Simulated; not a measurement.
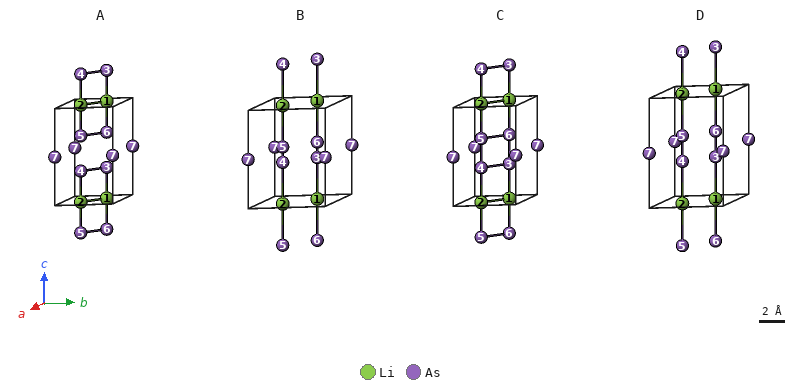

4 geometries from one relaxation of solid Li$_{2}$As$_{5}$ (a generated structure, set up in P6/mmm) (coarse preliminary run), in shuffled order. A ball-and-stick model of the cell of the calculation, seen slightly off an axis.

Computed with an electronic-structure code, DFT PBE, scalar-relativistic, plane waves, PAW. Settings: plane-wave cutoff 420 eV; k-point mesh 3 × 3 × 2; occupations gaussian; smearing width 0.1 eV; no spin polarisation; cell and atoms relaxed; force threshold 0.04 eV/Å; at most 70 steps.

> Put them in the order of the run, from the start to the converged end.

B, D, C, A. They are steps 0, 4, 8, 17, at +89.166 eV per cell of the calculation, +4.723 eV per cell of the calculation, +1.090 eV per cell of the calculation relative to the last. The largest moves relative to the cell, 0.81 Å, are those of As3, As4, As5 and As6. As5 goes along +c. Li stays in place. The volume changes by −44.3 %, with a = b 6.282 → 4.720 Å (−24.9 %), c 8.010 → 7.909 Å (−1.3 %). Among the contacts that change: As3–As6 1.260 → 2.870 Å, As3–As4 3.627 → 2.725 Å, Li1–Li2 3.627 → 2.725 Å, Li1–As3 3.375 → 2.519 Å. New near contacts form: As3–As4 (3.63 → 2.72 Å), As5–As6 (3.63 → 2.72 Å), Li1–Li2 (3.63 → 2.72 Å). Near contacts open: As3–As6 (1.26 → 2.87 Å), As4–As5 (1.26 → 2.87 Å). The space group stays P6/mmm (No. 191). Over 15 accepted moves (17 points after the start) the energy falls by 89.166 eV per cell of the calculation. The largest force component goes from 210 to 0.0099 eV/Å. Pressure: 104.17 GPa at the start and −0.05 GPa at the end. The SCF was repeated twice at an unchanged geometry on a basis and grid sized afresh for the cell, which shifted the energy by 3.6 meV per cell of the calculation at most.

Limits of the set-up: the k-point mesh may be coarse for a cell with partly filled bands.

The PBE cell relaxation behind this (7 atoms in its input) took 91 s of wall time on one thread of Intel Xeon Platinum 8488C (Sapphire Rapids), with a peak memory of 0.57 GiB. Launch command: `dft run input.yaml --threads 1 --pin off --max-ram 2048MiB --backend cpu --events-out ev --progress --plain --runs-dir out`. The host was shared, so the time is rough. The program was a development build.
